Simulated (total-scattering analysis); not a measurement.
# Liquid Fe: g(r) and the number of neighbours

The sample is liquid Fe at 1160 K, 800 atoms in a periodic box. The method: classical molecular dynamics, EAM Fe potential (Mendelev et al., Philos. Mag. 83, 3977 (2003)). The density is 7.39 g/cm³. All curves are averages over 8.4 ps. How it was made: 800 atoms placed at random at 7.03 g/cm³, melted at 2440 K for 8 ps, cooled at 50 K/ps. This is an undercooled liquid, since Fe melts at about 1811 K.

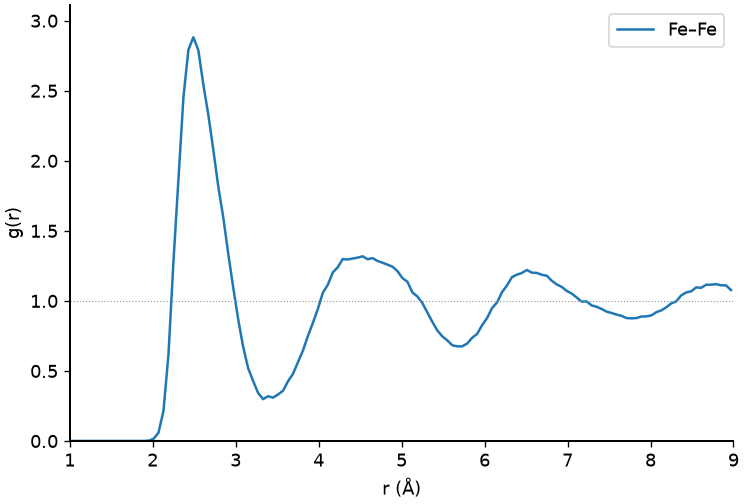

The Fe–Fe curve has its first peak at 2.48 Å and its first minimum at 3.40 Å. Counting up to there gives 13.07 Fe atoms around each Fe. g(r) doesn't fall to zero there (it stays at 0.31), so the count depends somewhat on where the shell is taken to end. At larger r the curves settle towards 1, since the order is only local.

Unless a measurement is named, the values are calculated.

Cost of the run (LAMMPS, dynamics of 45989 steps in all, Fe, 800 atoms): 60 s of wall time on 1 thread of Arm Neoverse V1, shared host.
